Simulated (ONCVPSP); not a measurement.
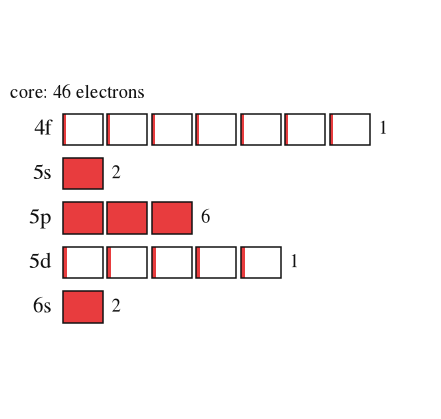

Fig. 1: The valence shells of the reference configuration: a box for each of the 2l + 1 orbitals, shaded by the share of the shell that is filled, with the electron count at the right. The shells are those of the unaltered input.

## Pseudopotential generation for Ce

Cerium (Ce, Z = 58), core [Kr] 4d10, reference valence 4f1 5s2 5p6 5d1 6s2, valence charge 12. (This line and the method describe the unaltered input from which the odd one was made.) Level asked for: ONCV potential, PBEsol, scalar-relativistic, made with ONCVPSP 4.0.1.

**Outcome**

- outcome: refused by the program
- hardware: 1 CPU thread, shared host

**Diagnosis**

This input holds a deliberate fault: rc of l = 1 set to 0.30 bohr. The generator stopped with the message “test_data: rc < rc(lloc) for l = 1. Not allowed.”. In words: the input breaks a rule of the program: no channel may have a smaller radius than the local channel.

**Input file**
```
# ATOM AND REFERENCE CONFIGURATION
# atsym  z   nc   nv     iexc    psfile
  Ce 58.00    9    5  -116133      upf
#
#   n    l    f
    1    0    2.00
    2    0    2.00
    2    1    6.00
    3    0    2.00
    3    1    6.00
    3    2   10.00
    4    0    2.00
    4    1    6.00
    4    2   10.00
    4    3    1.00
    5    0    2.00
    5    1    6.00
    5    2    1.00
    6    0    2.00
#
# PSEUDOPOTENTIAL AND OPTIMIZATION
# lmax
    3
#
#   l,   rc,      ep,       ncon, nbas, qcut
    0    2.45    0.00    4    7    6.10
    1    0.30    0.00    3    6    6.70
    2    2.95    0.00    3    7    6.00
    3    1.35    0.00    5   10   12.10
#
# LOCAL POTENTIAL
# lloc, lpopt,  rc(5),   dvloc0
    4    5    1.30    0.00
#
# VANDERBILT-KLEINMAN-BYLANDER PROJECTORs
# l, nproj, debl
    0    3    2.90
    1    1    2.90
    2    1    0.30
    3    2    3.50
#
# MODEL CORE CHARGE
# icmod, fcfact, rcfact
    1    0.30    0.00
#
# LOG DERIVATIVE ANALYSIS
# epsh1, epsh2, depsh
   -3.00    5.00    0.02
#
# OUTPUT GRID
# rlmax, drl
    6.00    0.01
#
# TEST CONFIGURATIONS
# ncnf
    4
# nvcnf
#   n    l    f
    5
    4    3    1.00
    5    0    2.00
    5    1    6.00
    5    2    1.00
    6    0    1.00
#
    5
    4    3    1.00
    5    0    2.00
    5    1    6.00
    5    2    1.00
    6    0    0.00
#
    5
    4    3    1.00
    5    0    2.00
    5    1    6.00
    5    2    0.00
    6    0    0.00
#
    5
    4    3    1.00
    5    0    2.00
    5    1    5.00
    5    2    1.00
    6    0    2.00
#
```

Run as:
```bash
oncvpsp.x < Ce.dat > Ce.out
```

**The program's output (extracts)**
```
ONCVPSP  (Optimized Norm-Conservinng Vanderbilt PSeudopotential)
scalar-relativistic version 4.0.1

ONCVPSP  (Optimized Norm-Conservinng Vanderbilt PSeudopotential)
scalar-relativistic version 4.0.1 03/01/2019

While it is not required under the terms of the GNU GPL, it is
suggested that you cite D. R. Hamann, Phys. Rev. B 88, 085117 (2013)
in any publication utilizing these pseudopotentials.

test_data: rc < rc(lloc) for l = 1.  Not allowed.
ERROR: test_data found   1 ERROR; stopping
```

Timing: the ONCVPSP run behind this lasted 0.01 s of wall time on one thread (processor not recorded).
